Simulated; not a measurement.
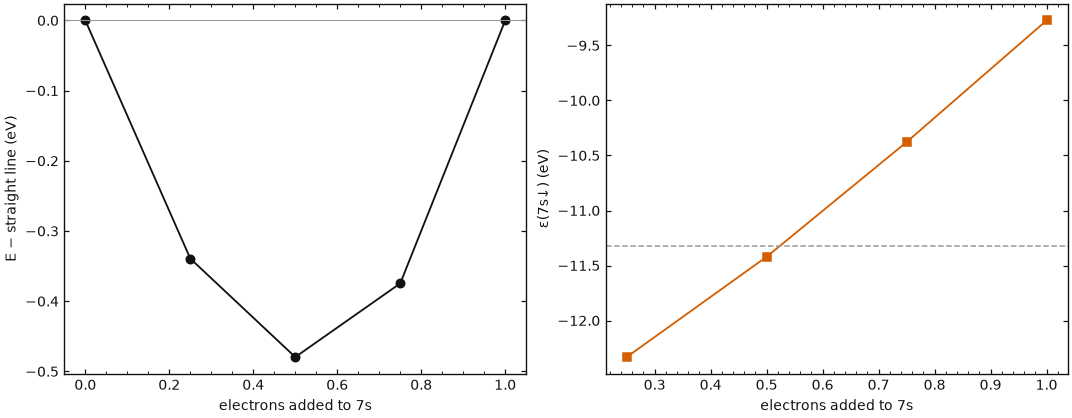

Level of theory: scalar-relativistic Kohn-Sham, r2SCAN, spin-polarised, spherical densities, finite nucleus. Computed with the in-house radial solver. The occupation of the 7s shell is varied from Ac²⁺ ([Rn] 7s1 (high spin)) to Ac⁺ ([Rn] 7s2), with spherical fractional occupations. The plot shows the total energy less the straight line between the end points, and the eigenvalue of 7s↓ (the dashed line is minus the energy to take the whole electron out).

Describe the curve.

Answer. The curve is convex (below the straight line), with the largest deviation among the points computed, −0.48 eV, at 0.5. The end points differ by 11.3 eV, the energy to take the electron out. The eigenvalue, which is the slope of the energy (Janak's theorem), moves from −12.3 eV at 0.25 to −9.27 eV at 1; for a straight line it would stay constant, and a parabola would sag by an eighth of this change, scaled to a whole electron, 0.51 eV. Convexity is the delocalisation error: fractional charges are too low in energy.

Timing: 5 timed runs behind this took 0.26 to 0.36 s of wall time each (median 0.26 s), on one thread (processor not recorded).
